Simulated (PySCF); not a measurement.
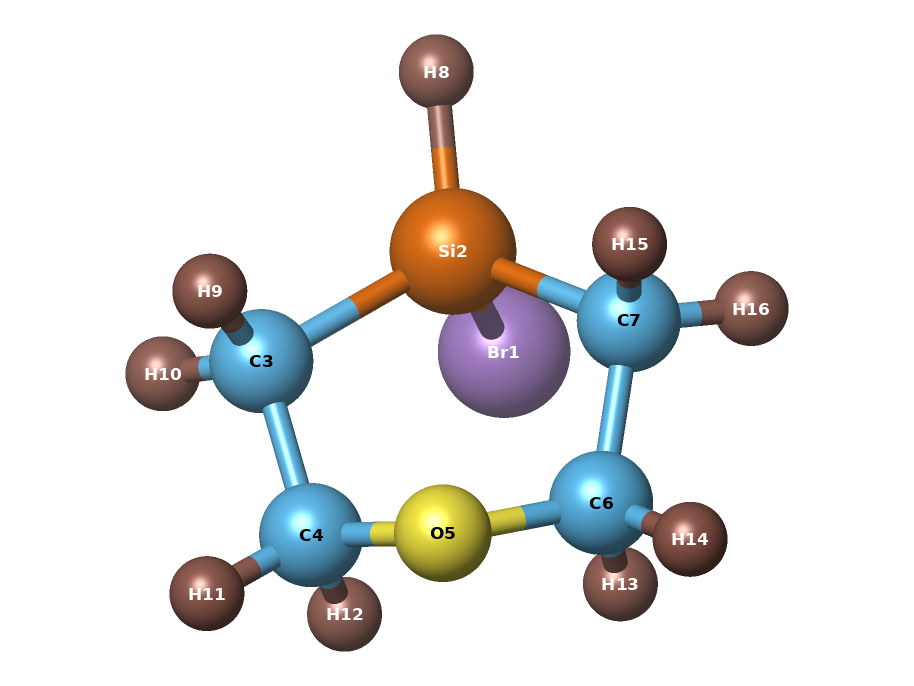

The computed structure is the end point of a GFN2-xTB optimisation. No frequency run is at hand to confirm it as a minimum. Method: B3LYP/pcJ-1 (pcSseg-1 on Br) indirect spin-spin coupling, non-relativistic, gas phase (PySCF 2.14.0). Isotopes: 13C, 1H, 17O, 29Si.

Give the spin–spin coupling constants of these pairs, with the number of bonds between them: Si2/C3, Si2/C7, Si2/H8, Si2/C6, Si2/C4, Si2/H10, Si2/H16, Si2/H9, Si2/H15, Si2/H13, Si2/H11, Si2/H12, Si2/O5, Si2/H14.

```csv
pair,bonds apart,J (Hz)
"Si2, C3",1,−51.5
"Si2, C7",1,−51.6
"Si2, H8",1,−251.4
"Si2, C6",2,4.3
"Si2, C4",2,4.3
"Si2, H10",2,7.7
"Si2, H16",2,7.7
"Si2, H9",2,−2.1
"Si2, H15",2,−2.0
"Si2, H13",3,−3.3
"Si2, H11",3,−14.5
"Si2, H12",3,−3.3
"Si2, O5",3,4.2
"Si2, H14",3,−14.6
```

The geometry is semi-empirical. Around Br, Si such bond lengths and angles can be off by a tenth of an ångström or more and by several degrees, and values that hang on the shape move with them.

The PySCF run behind this (16 atoms in its input) took 2.3 min (wall time) on one thread (processor not recorded).
